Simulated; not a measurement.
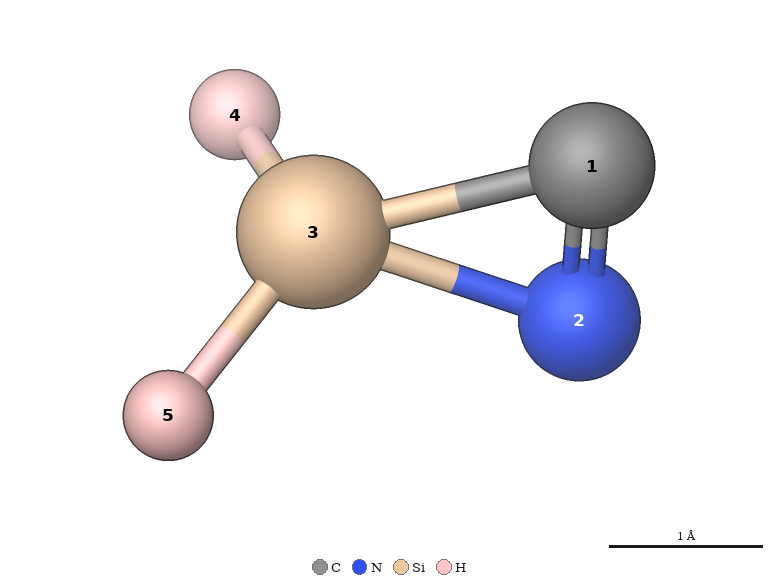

The picture comes from a calculation with the program.

Orthographic view. Distant atoms are faded towards the background colour. State: neutral, doublet. Geometry: a frame of the PBE0-D4/def2-SVP trajectory.

Give the geometry as a Z-matrix, atoms in numerical order, with these reference atoms: 2 to 1; 3 to 2, 1; 4 to 3, 2, 1; 5 to 3, 4, 2.

```
C  
N    1   1.227
Si   2   1.877   1    72.6
H    3   1.395   2   112.0   1    96.2
H    3   1.587   4   112.4   2  -126.9
```

Cost: the run behind this (5 atoms in its input) took 3.1 s of wall time on one thread (processor not recorded). The program was a development build.
